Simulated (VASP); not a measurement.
# How biaxial strain in the (001) plane changes BP (F-43m), part 2 of 2

How do the elastic response and the band edges of BP follow biaxial strain in the (001) plane?

VASP 6.6.1, plane waves and PAW; the level of theory is named at each step.

So far: Starting point; Relax the crystal, LDA; Strain along the normal, LDA; Band edges, HSE06.

### 5. The whole series

Hybrid runs start from orbitals of a short LDA run, not shown.

Runs beyond LDA use the data sets made with LDA; this shifts their levels slightly, and their total energies have another zero.

The other members went through these steps as far as the tables show, with the same cutoff and, step by step, the same mesh; 41 runs are not shown. The session took 1.3 core hours (wall time by ranks) on a shared machine.

```
in-plane strain (%)  strain along the normal (%)  in-plane stress, tension positive (GPa)  energy above the unstrained row (meV/atom)  gap on the mesh, LDA (eV)
             -2.000                        0.938                                   -8.644                                      11.969                      0.906
             -1.500                        0.703                                   -6.372                                       6.691                      0.975
             -1.000                        0.469                                   -4.176                                       2.966                      1.042
             -0.500                        0.235                                   -2.054                                       0.748                      1.109
                  0                        0.000                                   -0.005                                       0.000                      1.176
              0.500                       -0.233                                    1.977                                       0.669                      1.079
              1.000                       -0.468                                    3.889                                       2.722                      0.983
              1.500                       -0.703                                    5.734                                       6.111                      0.888
              2.000                       -0.940                                    7.513                                      10.805                      0.794
```

Slopes at zero strain, from cubics through all rows: strain ratio -0.468, stress over strain 403 GPa. For a cubic crystal strained in (001) the ratio is −2C₁₂/C₁₁.

Band edges at HSE06, counted from the valence-band top at Γ, with one row partly withheld:

```
in-plane strain (%)  gap (eV)  conduction band at Γ (eV)  Δ or X valley along z (eV)  Δ or X valley along x (eV)  L valley along [111] (eV)  L valley along [-111] (eV)  second valence level below the top (eV)  third valence level below the top (eV)
             -2.000     1.641                      4.306                       2.026                       1.641                      4.823                       4.823                                    0.000                                   0.326
             -1.500     1.713                      4.331                       2.003                       1.713                      4.895                       4.895                                    0.000                                   0.241
             -1.000     1.784                      4.356                       1.978                       1.784                      4.940                       4.940                                    0.000                                   0.158
             -0.500     1.855                      4.382                       1.952                       1.855                      4.956                       4.956                                    0.000                                   0.078
                  0     1.925                      4.408                       1.925                       1.925                      4.944                       4.944                                    0.000                                   0.000
              0.500     1.821                      4.317                       1.821                       1.918                      4.835                       4.835                                    0.076                                   0.076
              1.000         ?                      4.228                           ?                       1.913                      4.713                       4.713                                    0.150                                   0.150
              1.500     1.617                      4.140                       1.615                       1.909                      4.583                       4.583                                    0.222                                   0.222
              2.000     1.517                      4.055                       1.514                       1.906                      4.450                       4.450                                    0.292                                   0.292
```

### 6. Fit and prediction

The quantity to fit is the splitting of the Δ or X valleys (z less x) at HSE06: 0.386, 0.290, 0.194, 0.097, 0.000, -0.098, -0.294, -0.392 eV in the rows shown.

A least-squares parabola through the 8 rows shown, with d the strain along the axis less the strain across it, in %: E = − 3.51e-4 d² + 0.1325 d + 8.72e-5 (eV), r.m.s. residual 2.9e-4 eV.

At d = -1.468 this predicts -0.1951 eV.

### 7. Prediction against calculation

The calculation gives -0.1956 eV, so the prediction is 0.0005 eV too high, within twice the residual of the fit.

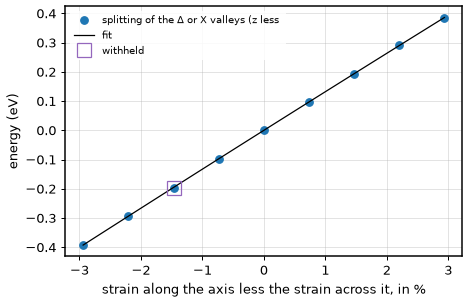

The rows, the fit and the withheld row.

The splitting is Ξu times d, with d as a fraction, so the linear term gives Ξu = 13.2 eV.

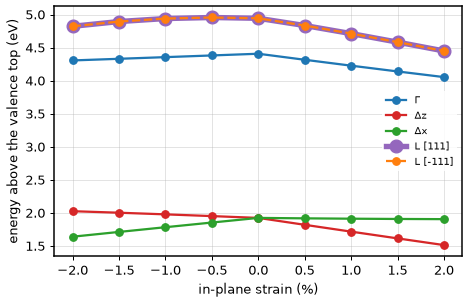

Conduction valleys at HSE06.

### 8. Outcome

| Property | Result |
| --- | --- |
| ratio of normal to in-plane strain | -0.468 |
| biaxial modulus | 403 GPa |
| gap of the unstrained cell, HSE06 | 1.93 eV |
| shear deformation potential Ξu of the Δ or X valleys | 13.2 eV |
| error of the predicted row | 0.5 meV |
| valence shear potential \|b\|, HSE06 | 3.50 eV |

In words: As a check, the curvature of the energy gives 403 GPa for the same modulus (energy per volume = M × strain²), 0 % from the slope of the stress. At HSE06 the lowest conduction valley is Δ or X throughout, and the gap runs between 1.52 and 1.93 eV. Without spin-orbit coupling the three valence levels split by 3|b| times the difference of the strains; the rows within 1 % give |b| = 3.50 eV. Hole masses are left out throughout, since the top bands are degenerate or cross in many series; of conduction masses, those of the Γ, L and (for Si and Ge under (001) strain) Δ valleys are kept where they change by under an eighth between rows. HSE06 ran on a coarser mesh than the semilocal levels. Spin-orbit coupling is left out at HSE06, so the valence splittings there lack it. Δ or X levels are the lowest on their line, refined by a parabola unless they lie at X; the gap is read from all points sampled and can differ from the lowest valley by some meV, or by tens of meV where strain moves the valence top off Γ. Temperature, zero-point motion and excitons are left out.

Wall times in the study that this comes from, which may hold more runs than are used here (VASP, BP, 2 atoms, cutoff 480 eV), on shared hosts:

| run | level | k-mesh | hardware | runs | wall time |
| --- | --- | --- | --- | --- | --- |
| cell relaxation | LDA | 11×11×11 | 16 MPI ranks of Intel Xeon Platinum 8259CL at 2.50GHz (Skylake/Cascade Lake) | 2 | 2 to 3.4 s each |
| relaxation of atoms | LDA | 11×11×11 | 4 MPI ranks of Intel Xeon Platinum 8259CL at 2.50GHz (Skylake/Cascade Lake) | 22 | 2.8 to 6.4 s each |
| SCF | LDA | 6×6×6 | 4 MPI ranks of Intel Xeon Platinum 8259CL at 2.50GHz (Skylake/Cascade Lake) | 6 | 1.6 to 2 s each |
| SCF and bands | HSE06 | 6×6×6 | 4 MPI ranks of Intel Xeon Platinum 8259CL at 2.50GHz (Skylake/Cascade Lake) | 9 | 80 s to 2.1 min each |

[Lines on the potential files, build, host, timing and source positions are cut from VASP's logs without a mark.]

[Logs are printed without paths, hosts, clocks, repeated set-up lines and the standing remarks that a program may print on its own settings, such as how far it seeks lower states.]

[Hosts, paths, dates, database ids (printed as entryN), source tags and the programs' standing remarks are cut or masked in the printed files.]

[In band tables of VASP the shares of atoms and orbitals are scaled to a sum of 1 inside the atoms' spheres.]
